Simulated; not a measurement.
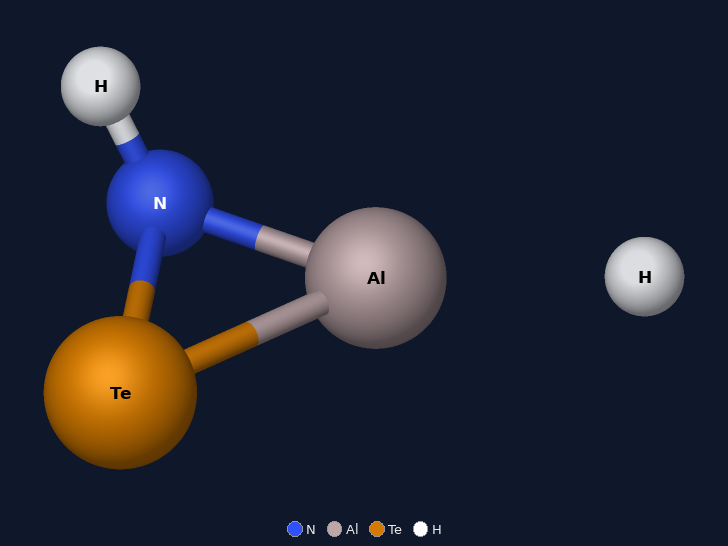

Geometry: moved along internal coordinates away from the minimum. Level of theory: RHF-CCSD(T), frozen core with filled d shells/def2-TZVPP, core potentials on Te.

Predict the main results.

The species is AlH₂NTe.
- T1 diagnostic: 0.019

The run behind this (5 atoms in its input) took 15 s of wall time on 2 threads (processor not recorded). The program was a development build.
